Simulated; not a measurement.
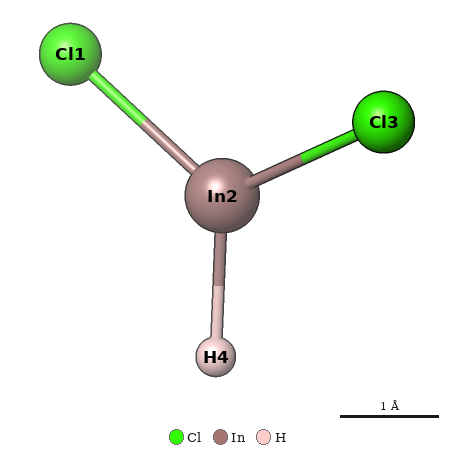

The picture comes from a calculation with the program.

Orthographic view. Distant atoms are faded towards the background colour. Geometry: atoms displaced at random (about 0.12 Å) from a stationary point of PBE0-D4.

Give the geometry as a Z-matrix, atoms in numerical order, with these reference atoms: 2 to 1; 3 to 2, 1; 4 to 2, 1, 3.

```
Cl 
In   1   2.170
Cl   2   2.293   1   115.0
H    2   1.700   1   124.8   3   170.0
```

The PBE-D4/def2-TZVPP run behind this (4 atoms in its input) took 3.3 s (wall time) on 2 threads (processor not recorded). The program was a development build.
